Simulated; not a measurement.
# Simulated STM of Au(110)-(1x3)-S, shortbridge site

What would an STM show on Au(110)-(1x3)-S, shortbridge site at several biases?

Method: plane-wave DFT, LDA, built-in PAW, in the first sound run; inputs show where later runs differ.

## (1) Set-up

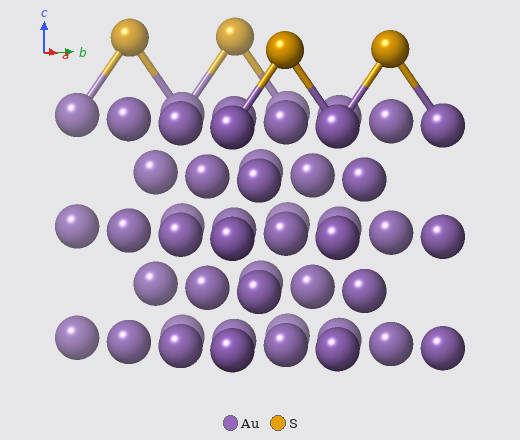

The cell as given, from the side, with the c axis up (gold purple, sulfur orange). 1×2×1 cells are drawn. Some periodic images of atoms are drawn too.

The cell holds 16 atoms: 15 Au and 1 S. Cell: a = 12.240 Å, b = 2.885 Å, c = 24.760 Å, α = 90.0°, β = 90.0°, γ = 90.0°. Vacuum lies along c.

Coordinates:

```cif
data_structure
_symmetry_space_group_name_H-M 'P 1'
_symmetry_Int_Tables_number 1
_cell_length_a 12.2400
_cell_length_b 2.8850
_cell_length_c 24.7599
_cell_angle_alpha 90.000
_cell_angle_beta 90.000
_cell_angle_gamma 90.000
_cell_volume 874.33
loop_
_atom_site_label
_atom_site_type_symbol
_atom_site_fract_x
_atom_site_fract_y
_atom_site_fract_z
_atom_site_occupancy
Au1 Au 0.00000 0.00000 0.34330 1
Au2 Au 0.33333 0.00000 0.34330 1
Au3 Au 0.66667 0.00000 0.34330 1
Au4 Au 0.16667 0.50000 0.40156 1
Au5 Au 0.50000 0.50000 0.40156 1
Au6 Au 0.83333 0.50000 0.40156 1
Au7 Au 0.00000 0.00000 0.45982 1
Au8 Au 0.33333 0.00000 0.45982 1
Au9 Au 0.66667 0.00000 0.45982 1
Au10 Au 0.16667 0.50000 0.51808 1
Au11 Au 0.50000 0.50000 0.51808 1
Au12 Au 0.83333 0.50000 0.51808 1
Au13 Au 0.00000 0.00000 0.57634 1
Au14 Au 0.33333 0.00000 0.57634 1
Au15 Au 0.66667 0.00000 0.57634 1
S16 S 0.00000 0.50000 0.65670 1
```

## (2) Relaxing the slab

The structure is relaxed first, because levels and dipoles at a surface follow the positions of the outer atoms.

File input.yaml:

```yaml
crystal:
  lattice:
    - [12.24, 0.0, 0.0]
    - [0.0, 2.8849956672, 0.0]
    - [0.0, 0.0, 24.7598717329]
  atoms:
    - { symbol: Au, position: [0.0, 0.0, 0.3432974165] }
    - { symbol: Au, position: [0.33333333, 0.0, 0.3432974165] }
    - { symbol: Au, position: [0.66666667, 0.0, 0.3432974165] }
    - { symbol: Au, position: [0.16666667, 0.5, 0.40155692] }
    - { symbol: Au, position: [0.5, 0.5, 0.40155692] }
    - { symbol: Au, position: [0.83333333, 0.5, 0.40155692] }
    - { symbol: Au, position: [0.0, 0.0, 0.4598164235] }
    - { symbol: Au, position: [0.33333333, 0.0, 0.4598164235] }
    - { symbol: Au, position: [0.66666667, 0.0, 0.4598164235] }
    - { symbol: Au, position: [0.16666667, 0.5, 0.518075927] }
    - { symbol: Au, position: [0.5, 0.5, 0.518075927] }
    - { symbol: Au, position: [0.83333333, 0.5, 0.518075927] }
    - { symbol: Au, position: [0.0, 0.0, 0.5763354305] }
    - { symbol: Au, position: [0.33333333, 0.0, 0.5763354305] }
    - { symbol: Au, position: [0.66666667, 0.0, 0.5763354305] }
    - { symbol: S, position: [0.0, 0.5, 0.6567025835] }
kpoints:
  mp_grid: { grid: [3, 10, 1] }
hamiltonian:
  xc: lda
scf:
  occupations: { method: fermi_dirac, width: 0.1 }
  convergence: { dr2_threshold: 1.0e-08 }
efield:
  axis: 3
  dipole_correction: true
  ramp_position: 0.97
  ramp_width: 0.06
relax:
  f_tol: 0.015
  max_steps: 90
  constraints: [{ sites: [0, 1, 2, 3, 4, 5] }]
output:
  write_potential: true
  write_density: true
  volumetric_format: npy
```

Started as:

```sh
> dft run input.yaml --threads 4 --pin off --max-ram 12288MiB --backend cpu --events-out ev --progress --plain --runs-dir out
```

Numbers of over 12 decimals in the logs are rounded to 6 here.

Log:

```text
Engine: dft, aarch64-unknown-linux-gnu
Pseudopotentials: kind: paw
Pseudopotential: Au, paw, valence charge 19, recommended cutoff 420 eV (normal), Au.paw
Pseudopotential: S, paw, valence charge 6, recommended cutoff 420 eV (normal), S.paw
Functional definition: SPW92
  exchange = slater_x
  correlation = pw_c
Crystal: 16 atoms, lattice volume = 874.329 Å³
Basis set: ecut = 420 eV, 17071 PW (Γ)
Bands: 175, of which v1, the nominal top of the filled ones, is band 146 counted from 1 (145 counted from 0)
Symmetry: 4 space group operations
Space group: Pmm2 (ITA 25), of the structure as read, at distance tolerance 9.6e-5 Å
k-points: 12 of 30
Non-local potential: Au, projectors of the file, l = 0: 3, l = 1: 2, l = 2: 2, l = 3: 1
Non-local potential: S, projectors of the file, l = 0: 2, l = 1: 2, l = 2: 2
PAW form: soft (Blöchl's): semilocal exchange-correlation on the pseudo side does not see the compensation charge
PAW frozen core: Au, regenerated for the run's functional, and the local potential with it (the file was generated under x = pbe(κ = 0.804, μ = 0.219515), c = pbe(β = 0.066725))
PAW frozen core: S, regenerated for the run's functional, and the local potential with it (the file was generated under x = pbe(κ = 0.804, μ = 0.219515), c = pbe(β = 0.066725))
PAW one-centre angular grid: Au, 590 points (default); XC on 64 Gauss nodes
PAW one-centre angular grid: S, 110 points (default); XC on 64 Gauss nodes
Initial density: superposition of atomic densities (neutral atoms: chi_scale 0, normalization atom), corrected by the library's trained network
Initial wavefunctions: pseudopotential atomic-orbital guess
Functional: x = slater, c = lda
SCF iter   1: F=—  HF=-193836.928061 eV  |F-HF|=—  |Δ(HF+E_count)|=         —  Δρ=5.40e-3  dr2=7.62e-1  ethr=1.77e-3  p=-0.117 e·Å  D=-2.43e-2 V/Å  ΔV_dip=0.60 eV  dr2_dipole=2.70e-6  V_vac-E_F(+/−)=5.60/5.00 eV  ⟨swp⟩=8.5  Hψ=9562  notcnv=0  defer=76
efield: sawtooth ramp at fractional position 0.9700 (set: `efield.ramp_position`, or a place that a band, a saddle search or an elastic batch's reference lends), width 0.0600; the density the first Hamiltonian is built on has a dipole p = -0.117 e·Å; the dipole correction subtracts the counter field D = -2.43e-2 V/Å, which shifts the + side's vacuum level by +0.60 eV against the − side's; the planar-averaged density in the ramp window peaks in size at 8.4e-6 e/Å³
preconditioner: auto → LDOS  [metal: Δε(μ)=0.062 eV  Ē_g=8.552 eV  σ=0.100 eV  W_gap=0.15  n_scr=142 (ndim 8)  ℏωp=16.4 eV  f_vac=0.624  D(μ)=5.81/eV (n_scr^D=28)  β→1.0]
SCF iter   2: F=—  HF=-193836.910480 eV  |F-HF|=—  |Δ(HF+E_count)|=   1.76e-2  Δρ=4.57e-3  dr2=2.71e-1  ethr=2.62e-4  p=-0.084 e·Å  D=-1.74e-2 V/Å  ΔV_dip=0.43 eV  dr2_dipole=1.71e-4  V_vac-E_F(+/−)=5.89/5.46 eV  ⟨swp⟩=2.3  Hψ=3595  notcnv=0  defer=186
SCF iter   3: F=—  HF=-193836.855308 eV  |F-HF|=—  |Δ(HF+E_count)|=   5.52e-2  Δρ=1.11e-3  dr2=1.67e-2  ethr=9.32e-5  p=-0.097 e·Å  D=-2.01e-2 V/Å  ΔV_dip=0.50 eV  dr2_dipole=2.81e-5  V_vac-E_F(+/−)=5.82/5.33 eV  ⟨swp⟩=2.0  Hψ=3081  notcnv=0  defer=186
SCF iter   4: F=—  HF=-193836.851354 eV  |F-HF|=—  |Δ(HF+E_count)|=   3.95e-3  Δρ=1.52e-4  dr2=4.20e-4  ethr=5.75e-6  p=-0.096 e·Å  D=-1.98e-2 V/Å  ΔV_dip=0.49 eV  dr2_dipole=1.73e-5  V_vac-E_F(+/−)=5.85/5.36 eV  ⟨swp⟩=3.2  Hψ=3711  notcnv=0  defer=186
SCF iter   5: F=—  HF=-193836.851365 eV  |F-HF|=—  |Δ(HF+E_count)|=   1.10e-5  Δρ=6.41e-5  dr2=8.65e-5  ethr=1.44e-7  p=-0.096 e·Å  D=-1.98e-2 V/Å  ΔV_dip=0.49 eV  dr2_dipole=6.99e-6  V_vac-E_F(+/−)=5.87/5.37 eV  ⟨swp⟩=2.2  Hψ=3419  notcnv=0  defer=186
SCF iter   6: F=—  HF=-193836.851371 eV  |F-HF|=—  |Δ(HF+E_count)|=   6.23e-6  Δρ=2.38e-5  dr2=1.50e-5  ethr=2.97e-8  p=-0.096 e·Å  D=-1.99e-2 V/Å  ΔV_dip=0.49 eV  dr2_dipole=1.05e-6  V_vac-E_F(+/−)=5.87/5.38 eV  ⟨swp⟩=2.0  Hψ=2920  notcnv=0  defer=186
SCF iter   7: F=—  HF=-193836.851583 eV  |F-HF|=—  |Δ(HF+E_count)|=   2.12e-4  Δρ=7.25e-6  dr2=1.10e-6  ethr=5.16e-9  p=-0.096 e·Å  D=-1.99e-2 V/Å  ΔV_dip=0.49 eV  dr2_dipole=1.05e-7  V_vac-E_F(+/−)=5.87/5.38 eV  ⟨swp⟩=2.0  Hψ=3141  notcnv=0  defer=157
SCF iter   8: F=—  HF=-193836.851584 eV  |F-HF|=—  |Δ(HF+E_count)|=   7.54e-7  Δρ=2.84e-6  dr2=9.02e-8  ethr=3.78e-10  p=-0.096 e·Å  D=-1.99e-2 V/Å  ΔV_dip=0.49 eV  dr2_dipole=5.45e-10  V_vac-E_F(+/−)=5.87/5.38 eV  ⟨swp⟩=2.0  Hψ=2962  notcnv=0  defer=157
SCF iter   9: F=—  HF=-193836.851584 eV  |F-HF|=—  |Δ(HF+E_count)|=   2.32e-7  Δρ=1.17e-6  dr2=1.95e-8  ethr=3.44e-12  p=-0.096 e·Å  D=-1.99e-2 V/Å  ΔV_dip=0.49 eV  dr2_dipole=2.64e-11  V_vac-E_F(+/−)=5.87/5.38 eV  ⟨swp⟩=10.8  Hψ=15127  notcnv=0
SCF iter  10: F=-193836.851584 eV  HF=-193836.851584 eV  |F-HF|=9.02e-10  |Δ(HF+E_count)|=   3.57e-8  Δρ=3.40e-7  dr2=2.36e-9  ethr=3.44e-12  p=-0.096 e·Å  D=-1.99e-2 V/Å  ΔV_dip=0.49 eV  dr2_dipole=4.42e-12  V_vac-E_F(+/−)=5.87/5.38 eV  ⟨swp⟩=9.6  Hψ=13910  notcnv=0
SCF 1 converged in 10 iterations: F = -193836.851584 eV  dr2 = 2.36e-9
  greatest PAW one-centre occupation: 1.003 electrons in one spin orbital (limit 2), on the Au atom at site 12 (counted from 0), in its partial waves of l = 0
relax step   1: F+E_penalty+E_count = -193836.85158442 eV  Δ(F+E_penalty+E_count) = +0.000e0 eV  max|allowed force component| = 1.005e0 eV/Å  Δτ_max = 0.0000 Å  (10 SCF iters, accepted)
Initial density: handed on by an earlier stage of this run
Initial wavefunctions: those handed on with the density
iter 1 solved again at ethr=1.09e-4 eV; its pass at ethr=3.10e-3 eV (dr2=3.17e-1 eV) is discarded
SCF iter   1: F=—  HF=-193837.127374 eV  |F-HF|=—  |Δ(HF+E_count)|=         —  Δρ=4.75e-3  dr2=2.49e-1  ethr=1.09e-4  p=-0.096 e·Å  D=-1.99e-2 V/Å  ΔV_dip=0.49 eV  dr2_dipole=1.95e-2  V_vac-E_F(+/−)=5.84/5.34 eV  ⟨swp⟩=2.0  Hψ=8120  notcnv=0  defer=179
efield: sawtooth ramp at fractional position 0.9700 (set: `efield.ramp_position`, or a place that a band, a saddle search or an elastic batch's reference lends), width 0.0600; the density the first Hamiltonian is built on has a dipole p = -0.096 e·Å; the dipole correction subtracts the counter field D = -1.99e-2 V/Å, which shifts the + side's vacuum level by +0.49 eV against the − side's; the planar-averaged density in the ramp window peaks in size at 3.1e-6 e/Å³
preconditioner: auto → LDOS  [metal: Δε(μ)=0.039 eV  Ē_g=8.760 eV  σ=0.100 eV  W_gap=0.10  n_scr=142 (ndim 8)  ℏωp=16.4 eV  f_vac=0.629  D(μ)=6.33/eV (n_scr^D=32)  β→1.0]
[...]
SCF 3 converged in 9 iterations: F = -193837.111118 eV  dr2 = 4.19e-9
relax step   3: F+E_penalty+E_count = -193837.11111792 eV  Δ(F+E_penalty+E_count) = -3.811e-2 eV  max|allowed force component| = 1.219e-1 eV/Å  Δτ_max = 0.0689 Å  (9 SCF iters, accepted)
[...]
relax step   4: F+E_penalty+E_count = -193837.11360538 eV  Δ(F+E_penalty+E_count) = -2.487e-3 eV  max|allowed force component| = 2.337e-2 eV/Å  Δτ_max = 0.0349 Å  (8 SCF iters, accepted)
SCF iter   1: F=—  HF=-193837.113800 eV  |F-HF|=—  |Δ(HF+E_count)|=         —  Δρ=3.13e-4  dr2=6.38e-4  ethr=2.56e-6  p=-0.082 e·Å  D=-1.69e-2 V/Å  ΔV_dip=0.42 eV  dr2_dipole=3.83e-5  V_vac-E_F(+/−)=5.80/5.38 eV  ⟨swp⟩=3.0  Hψ=5132  notcnv=0  defer=187
efield: sawtooth ramp at fractional position 0.9700 (set: `efield.ramp_position`, or a place that a band, a saddle search or an elastic batch's reference lends), width 0.0600; the density the first Hamiltonian is built on has a dipole p = -0.082 e·Å; the dipole correction subtracts the counter field D = -1.69e-2 V/Å, which shifts the + side's vacuum level by +0.42 eV against the − side's; the planar-averaged density in the ramp window peaks in size at 1.9e-6 e/Å³
preconditioner: auto → LDOS  [metal: Δε(μ)=0.022 eV  Ē_g=8.799 eV  σ=0.100 eV  W_gap=0.06  n_scr=142 (ndim 8)  ℏωp=16.4 eV  f_vac=0.630  D(μ)=6.32/eV (n_scr^D=32)  β→1.0]
SCF iter   2: F=—  HF=-193837.113713 eV  |F-HF|=—  |Δ(HF+E_count)|=   8.77e-5  Δρ=1.39e-4  dr2=4.72e-4  ethr=2.19e-7  p=-0.082 e·Å  D=-1.70e-2 V/Å  ΔV_dip=0.42 eV  dr2_dipole=2.33e-5  V_vac-E_F(+/−)=5.80/5.38 eV  ⟨swp⟩=3.0  Hψ=4713  notcnv=0  defer=187
SCF iter   3: F=—  HF=-193837.113625 eV  |F-HF|=—  |Δ(HF+E_count)|=   8.72e-5  Δρ=3.00e-5  dr2=9.56e-6  ethr=1.62e-7  p=-0.082 e·Å  D=-1.69e-2 V/Å  ΔV_dip=0.42 eV  dr2_dipole=1.58e-8  V_vac-E_F(+/−)=5.80/5.38 eV  ⟨swp⟩=2.1  Hψ=3559  notcnv=0  defer=187
SCF iter   4: F=—  HF=-193837.113805 eV  |F-HF|=—  |Δ(HF+E_count)|=   1.79e-4  Δρ=8.89e-6  dr2=1.61e-6  ethr=3.29e-9  p=-0.082 e·Å  D=-1.69e-2 V/Å  ΔV_dip=0.42 eV  dr2_dipole=1.84e-8  V_vac-E_F(+/−)=5.80/5.38 eV  ⟨swp⟩=3.0  Hψ=4446  notcnv=0  defer=187
SCF iter   5: F=—  HF=-193837.113805 eV  |F-HF|=—  |Δ(HF+E_count)|=   4.56e-8  Δρ=2.83e-6  dr2=1.60e-7  ethr=5.53e-10  p=-0.082 e·Å  D=-1.69e-2 V/Å  ΔV_dip=0.42 eV  dr2_dipole=2.94e-9  V_vac-E_F(+/−)=5.80/5.38 eV  ⟨swp⟩=2.2  Hψ=2914  notcnv=0  defer=187
SCF iter   6: F=—  HF=-193837.113805 eV  |F-HF|=—  |Δ(HF+E_count)|=   3.25e-8  Δρ=6.74e-7  dr2=1.14e-8  ethr=5.50e-11  p=-0.082 e·Å  D=-1.69e-2 V/Å  ΔV_dip=0.42 eV  dr2_dipole=9.16e-11  V_vac-E_F(+/−)=5.80/5.38 eV  ⟨swp⟩=2.3  Hψ=3511  notcnv=0  defer=187
SCF iter   7: F=-193837.113805 eV  HF=-193837.113805 eV  |F-HF|=3.52e-9  |Δ(HF+E_count)|=   1.32e-8  Δρ=2.90e-7  dr2=1.24e-9  ethr=3.44e-12  p=-0.082 e·Å  D=-1.69e-2 V/Å  ΔV_dip=0.42 eV  dr2_dipole=4.44e-11  V_vac-E_F(+/−)=5.80/5.38 eV  ⟨swp⟩=10.0  Hψ=13732  notcnv=0
SCF 5 converged in 7 iterations: F = -193837.113805 eV  dr2 = 1.24e-9
relax step   5: F+E_penalty+E_count = -193837.11380467 eV  Δ(F+E_penalty+E_count) = -1.993e-4 eV  max|allowed force component| = 8.583e-3 eV/Å  Δτ_max = 0.0077 Å  (7 SCF iters, accepted)
NSCF: frozen V_eff on 12 k-points
the search or the solves at the SCF's close seem to have found levels that the self-consistency loop had missed (the run counts 1). By its estimate they hold under 1e-12 electrons; where the run keeps them, the occupations were computed again with them
WARN: The output density's exchange-correlation potential varies sharply where the density is thin. Do not read a vacuum level from v_tot or v_xc, or from such a field of the output density. On a cell that repeats whose density bears no net charge and no dipole along the vacuum's axis use v_es (v_loc + v_h of the components); under efield.dipole_correction with no amplitude use v_es + v_field, which holds any externa [...]
SCF converged after 7 iterations
Free energy (F): -193837.113805 eV
Harris-Foulkes:  -193837.113805 eV  (|F-HF|=3.52e-9)
Internal energy: -193836.907440 eV  (E = F + TS)
E sigma→0 (E₀):  -193837.010622 eV
Entropy (-TS):   -0.206365 eV (-12.898 meV/atom)
Fermi energy:    2.180167 eV
Dipole field:    D = -0.016907 V/Å  (p = -0.081692 e·Å, saw-weighted, corrected)
Work function:   Φ+ = 5.7992 eV   Φ− = 5.3806 eV
Levels:          The Fermi level and band energies are counted from a zero that moves with the ramp; work functions are not
--- Per-component energies (eV) ---
  E_band       = -8314.496592
  E_kinetic    = 9175.497885
  E_local      = -471750.184319  (includes V_loc(G=0)·N_el)
  E_nonlocal   = 1253.147402
  E_hartree    = 231363.135527
  E_xc         = -3485.011871
  E_vxc        = -4197.326511  (∫ρ·V_xc dr)
  E_paw        = -141923.118956  (= ΣΔE_a)
  E_vpaw       = -5517.322888  (= ΣTr[D̂ρ^β])
  E_aug_tail   = 0.019870  (compensation charges beyond the density's cutoff)
  E_efield     = 0.000691  (sawtooth field / dipole correction)
  E_vefield    = -4.589781  (∫n·V_field dr)
  E_ewald      = 181521.612370
  E_core_change = 7.993962  (= ΣΔE_core)
  E_smearing   = -0.206365  (= −TS)
  E_closure    = -0.000000  (closes the sum)
  Σ components = -193837.113805   (vs F -193837.113805, Δ=0.00e0)
--- Forces (eV/Å), atoms counted from 1 ---
  atom   1  Au     0.00000000     0.00000000     0.79563267
  atom   2  Au     0.01971393     0.00000000     0.55510904
  atom   3  Au    -0.01971393     0.00000000     0.55510904
  atom   4  Au    -0.11145884     0.00000000    -0.64587067
  atom   5  Au     0.00000000     0.00000000    -0.60646308
  atom   6  Au     0.11145884     0.00000000    -0.64587067
  atom   7  Au     0.00000000     0.00000000    -0.00218363
  atom   8  Au    -0.00045136     0.00000000     0.00640775
  atom   9  Au     0.00045136     0.00000000     0.00640775
  atom  10  Au    -0.00092463     0.00000000    -0.00400349
  atom  11  Au     0.00000000     0.00000000    -0.00858303
  atom  12  Au     0.00092463     0.00000000    -0.00400349
  atom  13  Au     0.00000000     0.00000000     0.00250931
  atom  14  Au    -0.00091250     0.00000000    -0.00180770
  atom  15  Au     0.00091250     0.00000000    -0.00180770
  atom  16  S      0.00000000     0.00000000     0.00022187
  max |Σ_I F_I| component: 8.04e-4 eV/Å
--- Band table (eV; the first three rows and the last of 12) ---
  k-point 0: bands = [... 142 lower, 0.5110, 0.6827, 0.7896, 0.9241, 1.1682, 1.8175, 1.8207, 2.7138, ... 25 higher]
  k-point 1: bands = [... 142 lower, 0.5255, 0.8755, 1.1428, 1.2505, 1.5119, 2.1396, 2.1965, 3.0211, ... 25 higher]
  k-point 2: bands = [... 142 lower, 0.8449, 1.3616, 1.6632, 1.9766, 2.0957, 2.6395, 2.7895, 2.9529, ... 25 higher]
  k-point 11: bands = [... 142 lower, 2.3715, 2.6606, 2.8159, 2.9887, 3.4375, 3.5701, 3.9875, 4.6176, ... 25 higher]
--- Relaxed structure (5 steps of the walk, 5 accepted, 0 SCFs on fresh bases) ---
  F+E_penalty+E_count = -193837.11380467 eV   max|allowed force component| = 8.583e-3 eV/Å
  atoms:
    - { symbol: Au, position: [0.0, 0.0, 0.343297] }
    - { symbol: Au, position: [0.333333, 0.0, 0.343297] }
    - { symbol: Au, position: [0.66666667, 0.0, 0.343297] }
    - { symbol: Au, position: [0.16666667, 0.5, 0.401557] }
    - { symbol: Au, position: [0.5, 0.5, 0.401557] }
    - { symbol: Au, position: [0.83333333, 0.5, 0.401557] }
    - { symbol: Au, position: [0.0, 0.0, 0.460108] }
    - { symbol: Au, position: [0.334074, 0.0, 0.456719] }
    - { symbol: Au, position: [0.665926, 0.0, 0.456719] }
    - { symbol: Au, position: [0.164288, 0.5, 0.517666] }
    - { symbol: Au, position: [0.5, 0.5, 0.520272] }
    - { symbol: Au, position: [0.835712, 0.5, 0.517666] }
    - { symbol: Au, position: [0.0, 0.0, 0.576541] }
    - { symbol: Au, position: [0.330370, 0.0, 0.567415] }
    - { symbol: Au, position: [0.669630, 0.0, 0.567415] }
    - { symbol: S, position: [0.0, 0.5, 0.650974] }
```

It took 6 min on 4 threads of Arm Neoverse V1, shared host; peak memory 3.3 GiB.

This run has no spin polarisation although its electron count is odd.

Relaxation path:

```
step  energy less that of the first step (eV)  largest force component (eV/Å)
   1                                   0.0000                          1.0051
   2                                  -0.2214                          0.4723
   3                                  -0.2595                          0.1219
   4                                  -0.2620                          0.0234
   5                                  -0.2622                          0.0086
```

Forces are held to the 4 operations that the run works with; a distortion that breaks them can't arise in this run.

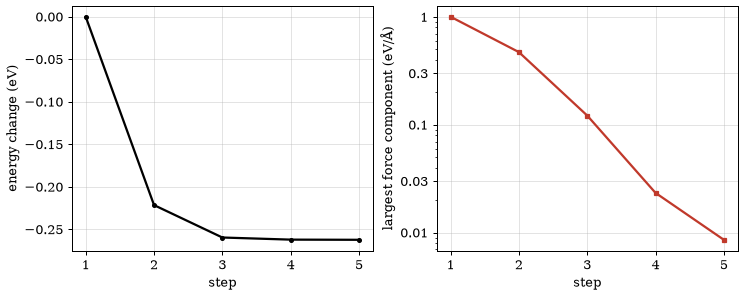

Energy and largest force along the relaxation.

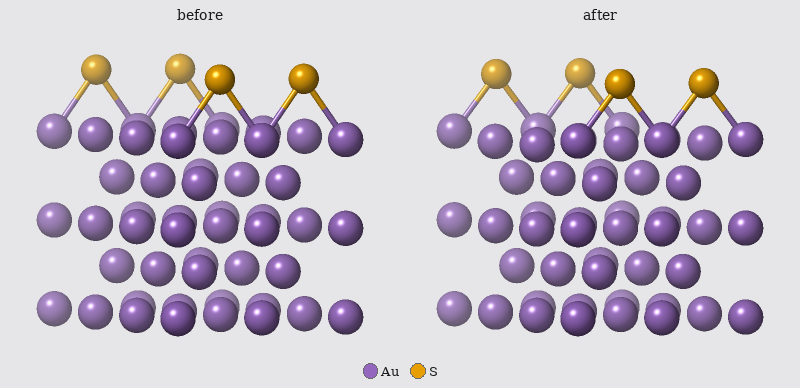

The structure before and after the relaxation, drawn at the same scale.

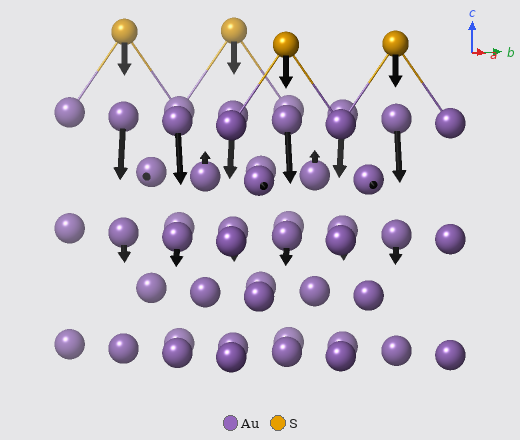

Displacements in the relaxation, exaggerated; the longest in the cell stands for 0.22 Å. 1×2×1 cells are drawn. Some periodic images of atoms are drawn too.

The atoms that moved most (Å):

```
atom      dx     dy      dz  length
Au14  -0.036  0.000  -0.221   0.224
Au15   0.036  0.000  -0.221   0.224
 S16   0.000  0.000  -0.142   0.142
 Au8   0.009  0.000  -0.077   0.077
 Au9  -0.009  0.000  -0.077   0.077
Au11   0.000  0.000   0.054   0.054
Au10  -0.029  0.000  -0.010   0.031
Au12   0.029  0.000  -0.010   0.031
```

This step gave:

| Item | Value |
| --- | --- |
| energy at zero smearing | -193837.0106 eV |
| work function, upper face | 5.799 eV |
| work function, lower face | 5.381 eV |
| dipole along the normal | -0.08169 e·Å |
| step between the vacuum levels | 0.4186 eV |

The relaxation took 5 steps and lowered the energy by 0.26 eV; the largest force on the free atoms ends at 0.0086 eV/Å.

The work function of the upper face is 5.80 eV.

[end of part 1 of 3]

[Logs are printed without paths, hosts, clocks, repeated set-up lines and the standing remarks that a program may print on its own settings, such as how far it seeks lower states.]

[Hosts, paths, dates, database ids (printed as entryN), source tags and the programs' standing remarks are cut or masked in the printed files.]
